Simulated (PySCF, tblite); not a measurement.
# C₂H₁₃NSeSi₃: geometry, infrared bands and NMR shifts

What infrared bands and NMR shifts should C₂H₁₃NSeSi₃ (`[SiH3]N[C@H]([SiH3])C[Se][SiH3]`) show?

Programs: tblite 0.8.0 and PySCF 2.14.0, with density-fitted response routines of our own. Each step states its level of theory. These are calculated values for one molecule in the gas phase, unless marked as measured. Atoms are numbered from 0 throughout.

## (1) Starting geometry

20 atoms, charge 0, multiplicity 1; geometry from: force field or distance geometry start.

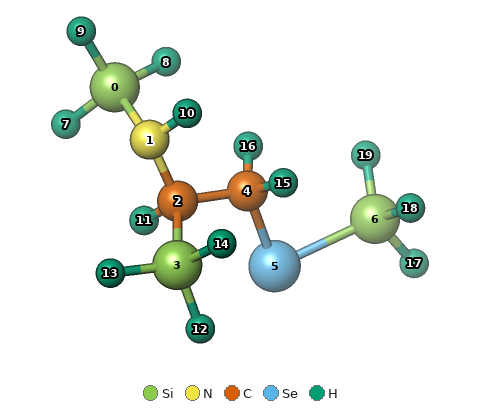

The starting geometry (silicon green, nitrogen yellow, carbon orange, selenium blue, hydrogen teal), atoms numbered.

## (2) Optimising the geometry with GFN2-xTB

Job settings and geometry (Å):

```
{"job": {"kind": "relax", "xc": "GFN2-xTB", "basis": "xTB"}, "charge": 0, "multiplicity": 1}
Si    -1.517000     2.226100    -1.213500
N     -1.697700     1.010200     0.091100
C     -0.963700    -0.243200    -0.202900
Si    -1.794800    -1.622400     0.749300
C      0.523200    -0.140200     0.156100
Se     1.534000    -1.629300    -0.613300
Si     3.492200    -0.857900     0.287300
H     -1.921900     1.641800    -2.493100
H     -0.131600     2.699200    -1.297300
H     -2.402400     3.374000    -0.914400
H     -1.330100     1.424000     0.985100
H     -1.089000    -0.503600    -1.280700
H     -1.170600    -2.914600     0.432800
H     -3.216900    -1.686000     0.406000
H     -1.656800    -1.366400     2.201200
H      0.657200    -0.113500     1.264000
H      0.949900     0.800500    -0.265900
H      4.589000    -1.772200    -0.075500
H      3.365100    -0.804400     1.761100
H      3.776800     0.488500    -0.219400
```

Started as:

```bash
> OMP_NUM_THREADS=1 python probes_run.py task.json out
```

The driver reads the jobs from task.json and runs them one after another.

The log of the run:

```text
step      E/eV     max force
  0    -604.86213    1.735
  1    -604.97813    1.209
  2    -605.05684    0.628
  3    -605.07831    0.534
  4    -605.10209    0.309
  5    -605.11129    0.359
  6    -605.12952    0.368
  7    -605.14317    0.328
  8    -605.15531    0.216
  9    -605.16387    0.228
 10    -605.17190    0.268
 11    -605.17897    0.237
 12    -605.18419    0.143
 13    -605.18737    0.108
 14    -605.18991    0.139
 15    -605.19259    0.170
 16    -605.19495    0.125
 17    -605.19670    0.089
 18    -605.19793    0.087
 19    -605.19895    0.100
 20    -605.20006    0.103
 21    -605.20156    0.127
 22    -605.20352    0.148
 23    -605.20567    0.122
 24    -605.20735    0.080
 25    -605.20862    0.101
 26    -605.20999    0.119
 27    -605.21164    0.128
 28    -605.21302    0.118
 29    -605.21386    0.062
 30    -605.21438    0.056
 31    -605.21486    0.058
 32    -605.21539    0.063
 33    -605.21578    0.045
 34    -605.21601    0.029
 35    -605.21615    0.029
 36    -605.21630    0.041
 37    -605.21648    0.042
 38    -605.21668    0.038
 39    -605.21689    0.036
 40    -605.21712    0.035
 41    -605.21740    0.047
 42    -605.21773    0.052
 43    -605.21803    0.037
 44    -605.21825    0.032
 45    -605.21838    0.027
 46    -605.21850    0.028
 47    -605.21863    0.027
 48    -605.21879    0.035
 49    -605.21896    0.031
 50    -605.21913    0.033
 51    -605.21927    0.037
 52    -605.21941    0.031
 53    -605.21954    0.029
 54    -605.21971    0.030
 55    -605.21991    0.034
 56    -605.22009    0.026
 57    -605.22021    0.019
 58    -605.22028    0.019
 59    -605.22036    0.019
 60    -605.22049    0.026
 61    -605.22065    0.027
 62    -605.22077    0.020
 63    -605.22084    0.017
 64    -605.22089    0.015
 65    -605.22094    0.021
 66    -605.22100    0.022
 67    -605.22104    0.014
 68    -605.22107    0.013
 69    -605.22109    0.012
 70    -605.22111    0.013
 71    -605.22114    0.014
 72    -605.22116    0.010
```

Relaxation path: (not every step is listed)

```csv
step,energy from step 0 (eV),largest force (eV/Å)
0,0.0000,1.7351
1,-0.1160,1.2090
2,-0.1947,0.6280
3,-0.2162,0.5339
4,-0.2400,0.3091
5,-0.2492,0.3593
6,-0.2674,0.3675
7,-0.2810,0.3280
8,-0.2932,0.2158
13,-0.3252,0.1081
18,-0.3358,0.0867
23,-0.3435,0.1217
28,-0.3509,0.1180
33,-0.3537,0.0446
38,-0.3546,0.0378
43,-0.3559,0.0371
48,-0.3567,0.0350
53,-0.3574,0.0290
58,-0.3582,0.0189
63,-0.3587,0.0175
67,-0.3589,0.0139
68,-0.3589,0.0128
69,-0.3590,0.0119
70,-0.3590,0.0130
71,-0.3590,0.0139
72,-0.3590,0.0099
```

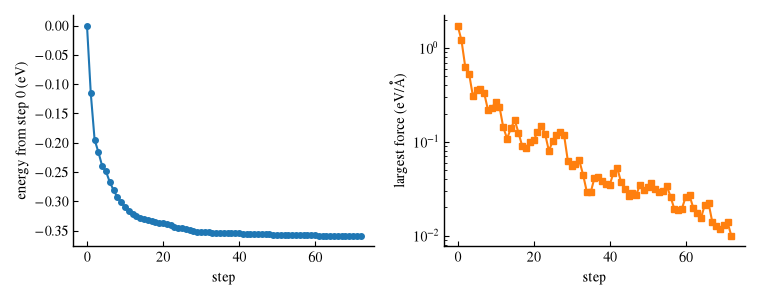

Energy and force, step by step.

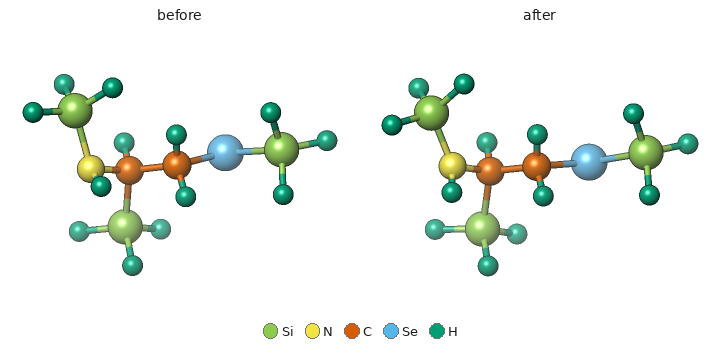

The geometry before (left) and after (right).

Distances of close pairs at the start and the end, largest changes first:

```csv
bond,before (Å),after (Å),change (Å)
Si0–N1,1.792,1.720,-0.072
C2–Si3,1.871,1.915,+0.044
N1–H10,1.051,1.010,-0.042
N1–C2,1.482,1.449,-0.033
C4–H15,1.116,1.094,-0.023
C4–H16,1.116,1.095,-0.021
Si0–H9,1.480,1.460,-0.021
C2–H11,1.116,1.095,-0.021
```

The next job starts from the end point, and lists it.

## (3) Vibrational analysis with GFN2-xTB

Job settings and geometry (Å):

```
{"job": {"kind": "ir", "xc": "GFN2-xTB", "basis": "xTB"}, "charge": 0, "multiplicity": 1}
Si    -1.576745     2.277467    -1.200137
N     -1.597361     1.000667    -0.047230
C     -0.911465    -0.261460    -0.236350
Si    -1.844287    -1.620895     0.737587
C      0.555063    -0.121858     0.150030
Se     1.624557    -1.693982    -0.370706
Si     3.634596    -0.907493     0.344288
H     -2.046026     1.690095    -2.453384
H     -0.261280     2.898055    -1.440829
H     -2.481196     3.273397    -0.633935
H     -1.649556     1.251985     0.929145
H     -0.956878    -0.487408    -1.307181
H     -1.269544    -2.937928     0.480665
H     -3.243361    -1.549902     0.324890
H     -1.722583    -1.280337     2.161224
H      0.667479     0.006201     1.230185
H      0.999898     0.741232    -0.355139
H      4.605159    -1.898632    -0.092669
H      3.601797    -0.770964     1.800359
H      3.866584     0.402440    -0.262752
```

The log of the run:

```text
mode    cm-1     km/mol
  1      19.3      1.02
  2      45.8      1.50
  3      60.1      0.18
  4      76.4      0.25
  5      83.5      0.20
  6     100.4      0.43
  7     120.1      0.41
  8     136.2      0.16
  9     204.2      1.69
 10     239.6      0.17
 11     307.4      2.69
 12     334.5      2.89
 13     375.7     26.68
 14     492.9     89.98
 15     506.8     34.72
 16     516.3     29.78
 17     530.2     15.56
 18     554.2     20.96
 19     569.1     78.40
 20     600.8    102.57
 21     642.5     47.39
 22     700.7      7.55
 23     738.3    126.57
 24     743.9    205.28
 25     746.1    731.87
 26     766.9    155.62
 27     773.1    193.00
 28     782.4    452.44
 29     786.0    238.17
 30     815.4    199.67
 31     826.9    168.82
 32     866.5      2.64
 33     873.4    218.10
 34    1050.8      2.47
 35    1084.6      5.60
 36    1133.1    114.19
 37    1185.4     19.12
 38    1221.8     63.62
 39    1290.2     12.77
 40    1380.5     76.57
 41    1450.7      9.21
 42    2155.4    324.40
 43    2220.0    213.46
 44    2260.1    290.92
 45    2269.0    142.03
 46    2272.9    196.78
 47    2289.6    364.01
 48    2296.3    209.19
 49    2300.6    444.01
 50    2339.1    224.18
 51    2914.1     27.57
 52    2923.1     38.94
 53    2932.4     34.78
 54    3431.2      2.76
```

The strongest bands and the atoms that carry them (share of the mass-weighted mode):

```csv
cm⁻¹,km/mol,atoms
746,731.9,"H17 38 %, H18 36 %, H19 15 %"
782,452.4,"H14 34 %, H13 31 %, H12 17 %"
786,238.2,"H18 46 %, H19 45 %"
2155,324.4,H8 95 %
2260,290.9,"H18 70 %, H19 25 %"
2290,364.0,H9 90 %
2301,444.0,"H12 72 %, H13 23 %"
2339,224.2,H17 96 %
```

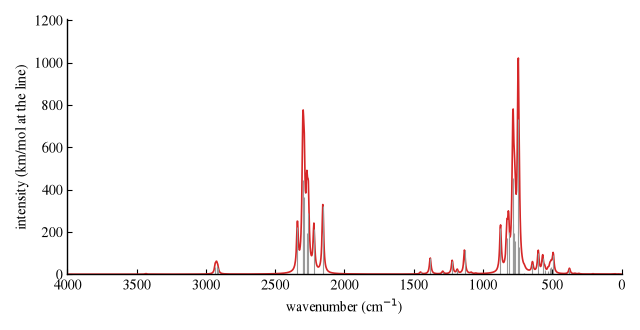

The infrared spectrum from these modes, unscaled. Lines are broadened to a width of 14 cm⁻¹ (Lorentzian).

## (4) Nuclear shieldings: PBE0/pcSseg-1

Same as in step 3 but for these lines:

```diff
@@ -1,2 +1,2 @@
-{"job": {"kind": "ir", "xc": "GFN2-xTB", "basis": "xTB"}, "charge": 0, "multiplicity": 1}
+{"job": {"kind": "nmr", "xc": "PBE0", "basis": "pcSseg-1"}, "charge": 0, "multiplicity": 1}
 Si    -1.576745     2.277467    -1.200137
```

Level: GIAO PBE0/pcSseg-1 NMR shielding, non-relativistic, gas phase.

The log of the run:

```text
coarse grid: 74184 points
cycle   1  E = -3407.6580697411  dE = -6.987e-01  |g| = 7.332e-01  |ddm| = 4.101e+00
cycle   2  E = -3407.6443935069  dE =  1.368e-02  |g| = 5.679e-01  |ddm| = 8.554e-01
cycle   3  E = -3407.6869116064  dE = -4.252e-02  |g| = 2.254e-01  |ddm| = 6.951e-01
cycle   4  E = -3407.6983494955  dE = -1.144e-02  |g| = 3.157e-02  |ddm| = 2.419e-01
cycle   5  E = -3407.6985109479  dE = -1.615e-04  |g| = 5.904e-03  |ddm| = 3.749e-02
cycle   6  E = -3407.6985205455  dE = -9.598e-06  |g| = 2.662e-03  |ddm| = 1.025e-02
final grid: 152096 points
cycle   7  E = -3407.6984825168  dE =  1.386e-06  |g| = 3.696e-03  |ddm| = 6.336e-03
cycle   8  E = -3407.6984791724  dE =  3.344e-06  |g| = 5.327e-03  |ddm| = 8.658e-03
cycle   9  E = -3407.6984855274  dE = -6.355e-06  |g| = 3.066e-04  |ddm| = 5.060e-03
cycle  10  E = -3407.6984855540  dE = -2.664e-08  |g| = 2.275e-05  |ddm| = 3.646e-04
cycle  11  E = -3407.6984855542  dE = -1.364e-10  |g| = 6.058e-06  |ddm| = 3.584e-05
converged SCF energy = -3407.6984855542

GIAO shielding tensors (ppm)
atom      isotropic    diamagn.    paramagn.     s11        s22        s33       span
  0 Si     407.909     880.513    -472.604    361.362    385.781    476.584    115.222
  1 N      229.307     323.795     -94.487    195.493    223.351    269.078     73.584
  2 C      142.157     247.656    -105.499    113.323    140.124    173.024     59.700
  3 Si     413.140     880.337    -467.197    373.520    402.557    463.343     89.822
  4 C      150.313     252.168    -101.855    122.147    156.291    172.502     50.355
  5 Se    2075.579    3002.532    -926.953   1783.602   1823.946   2619.190    835.588
  6 Si     407.964     879.938    -471.975    361.386    399.717    462.789    101.403
  7 H       27.154      29.831      -2.677     23.514     25.601     32.347      8.833
  8 H       26.754      30.187      -3.432     22.253     25.981     32.028      9.775
  9 H       27.151      28.958      -1.807     23.401     24.997     33.055      9.653
 10 H       31.838      34.892      -3.054     23.314     31.520     40.679     17.365
 11 H       29.196      33.407      -4.211     24.880     31.063     31.644      6.765
 12 H       27.178      29.368      -2.189     21.911     27.864     31.761      9.850
 13 H       27.867      29.138      -1.271     24.257     25.830     33.513      9.256
 14 H       28.186      30.004      -1.817     25.374     26.403     32.782      7.407
 15 H       29.460      34.870      -5.410     23.919     29.800     34.661     10.742
 16 H       28.681      34.840      -6.159     21.503     29.484     35.056     13.553
 17 H       27.104      28.331      -1.227     23.016     24.299     33.997     10.981
 18 H       27.040      29.014      -1.974     22.438     25.068     33.614     11.175
 19 H       27.068      29.257      -2.189     22.696     25.194     33.314     10.619
```

Wall time 74 s (1 thread of Arm Neoverse V2, shared host); peak memory 1 GiB.

Shifts follow as δ = σ(reference) − σ, with reference shieldings (ppm) from runs at the same level and on the same kind of geometry: ¹H TMS 31.72, ¹³C TMS 186.9, ²⁹Si TMS 349.2, ¹⁵N NH3 267.7, ⁷⁷Se Me2Se 1758. The references are single molecules in the gas phase, so shifts against H2O, NH3, PH3, H3PO4 or CFCl3 are not on the usual liquid scales and can be off by tens of ppm. Atoms listed in one row are averaged.

```csv
atoms,environment,σ (ppm),δ (ppm)
C2,sp3 CH bonded to N and Si,142.2,44.8
C4,sp3 CH2 bonded to Se,150.3,36.6
"H7, H8, H9",hydrogen on a silicon bonded to N,27.02,4.70
"H17, H18, H19",hydrogen on a silicon bonded to Se,27.07,4.65
"H12, H13, H14",hydrogen on a silicon bonded to C,27.74,3.97
H16,hydrogen on an sp3 CH2 bonded to Se,28.68,3.04
H11,hydrogen on an sp3 CH bonded to N and Si,29.20,2.52
H15,hydrogen on an sp3 CH2 bonded to Se,29.46,2.26
H10,"hydrogen on a nitrogen bonded to C, Si",31.84,-0.12
Si0,"silicon bonded to N, 3 H",407.9,-58.8
Si6,"silicon bonded to Se, 3 H",408.0,-58.8
Si3,"silicon bonded to C, 3 H",413.1,-64.0
N1,"nitrogen bonded to C, Si, H",229.3,38.4
Se5,"selenium bonded to C, Si",2076,-317
```

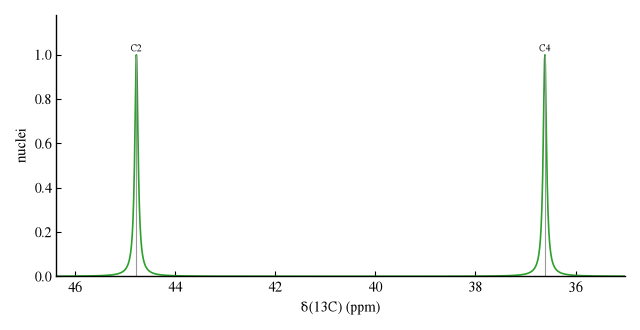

¹³C lines at the computed shifts, without couplings. Lines are broadened to a width of 0.08 ppm (Lorentzian).

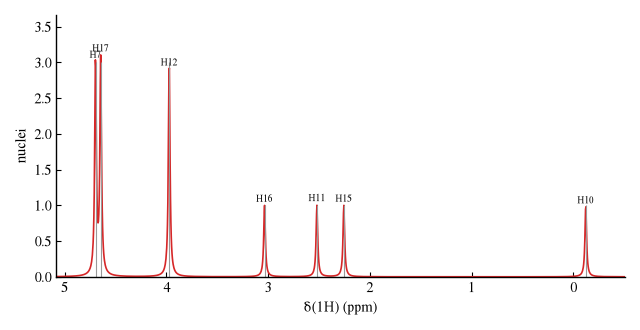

¹H lines at the computed shifts, without couplings. Lines are broadened to a width of 0.02 ppm (Lorentzian).

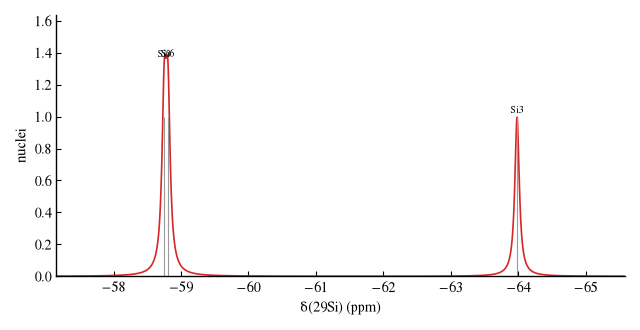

²⁹Si lines at the computed shifts, without couplings. Lines are broadened to a width of 0.08 ppm (Lorentzian).

Charges from the same density, by scheme (e):

```csv
atoms,Mulliken,IAO,Hirshfeld,ESP fit
Si0,0.61,0.74,0.35,0.58
N1,-0.64,-0.66,-0.23,-0.84
C2,-0.27,-0.25,-0.07,0.27
Si3,0.53,0.59,0.30,0.27
C4,-0.26,-0.36,-0.09,-0.89
Se5,-0.36,-0.12,-0.05,-0.18
Si6,0.50,0.48,0.27,0.29
```

IAO charges:

Si0 0.74; N1 -0.66; C2 -0.25; Si3 0.59; C4 -0.36; Se5 -0.12; Si6 0.48; H7 -0.13; H8 -0.16; H9 -0.12; H10 0.25; H11 0.14; H12 -0.11; H13 -0.11; H14 -0.12; H15 0.14; H16 0.15; H17 -0.10; H18 -0.12; H19 -0.12

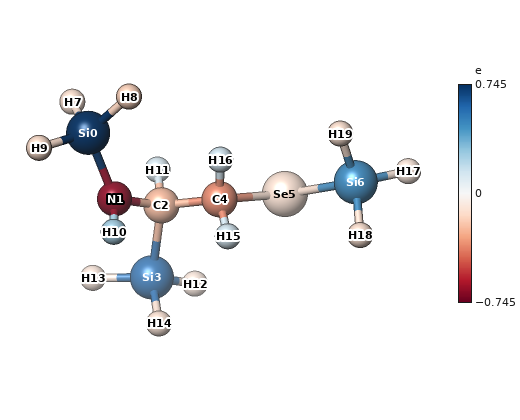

IAO charges, as colours on the atoms.

Mayer bond orders: Si0–N1 0.99, N1–C2 0.93, C2–Si3 0.86, C2–C4 0.98, C4–Se5 1.00, Se5–Si6 0.96.

The fields below are evaluated on a grid from the run's orbitals.

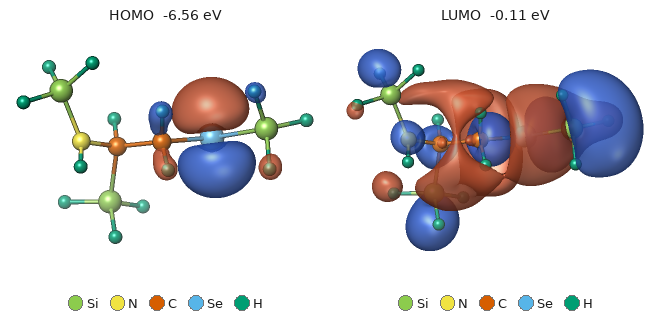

PBE0/pcSseg-1 orbitals near the gap, drawn at the value that encloses 70 % of each; the two colours are the two signs.

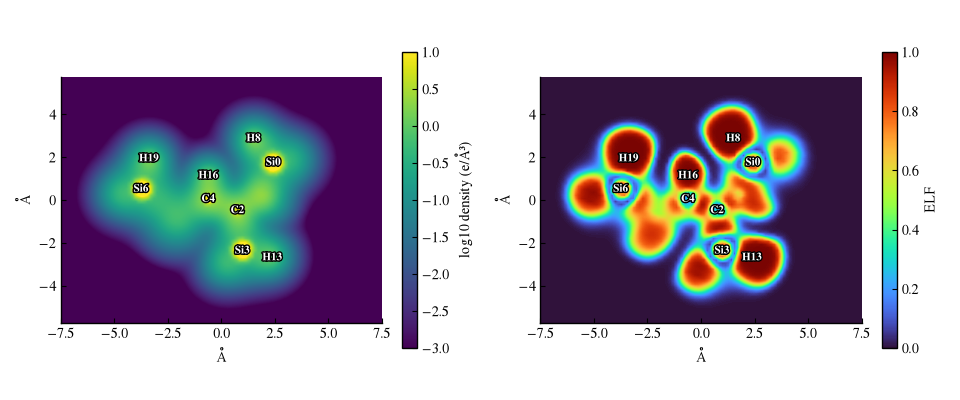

Density (left) and ELF (right) in a plane through or near 9 of the atoms.

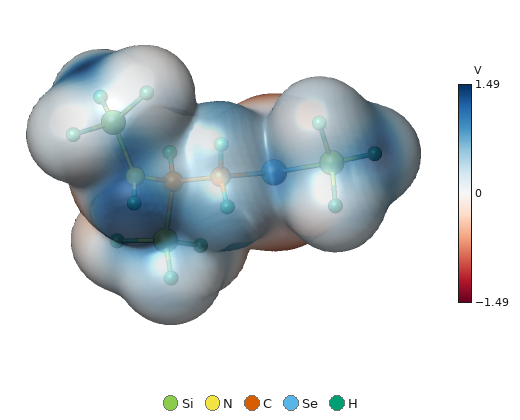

Electrostatic potential on the surface of density 0.002 e/bohr³; red is low, blue high. It runs from -0.86 V near Se5 to 1.49 V near H10.

## (5) What came out

| quantity | value |
| --- | --- |
| strongest single infrared mode (GFN2-xTB) | 746 cm⁻¹, 732 km/mol |
| zero-point energy (GFN2-xTB) | 83.4 kcal/mol |
| ¹³C shifts against TMS (PBE0/pcSseg-1) | 44.8, 36.6 ppm |
| ¹H shifts against TMS (PBE0/pcSseg-1, means over atoms taken as alike) | 4.70, 4.65, 3.97, 3.04, 2.52, 2.26, -0.12 ppm |
| ²⁹Si shifts against TMS (PBE0/pcSseg-1) | -58.8, -58.8, -64.0 ppm |
| ¹⁵N shifts against NH3 (PBE0/pcSseg-1) | 38.4 ppm |
| ⁷⁷Se shifts against Me2Se (PBE0/pcSseg-1) | -317 ppm |
| surface potential, least and greatest | -0.86 V and 1.49 V |

In words: Over 72 steps the energy fell by 0.359 eV; of the close pairs, Si0–N1 changed most, 1.792 to 1.720 Å. No mode is imaginary among the 54: a minimum at this level. GFN2-xTB is a fitted tight-binding method: band positions and strengths are rough. Its intensities can rank the bands wrongly. At PBE0/pcSseg-1: The largest span, 836 ppm, is at Se5, where the paramagnetic term is -927 ppm. Spin-orbit coupling is left out, which matters for shieldings and couplings at and beside the heavy atoms.
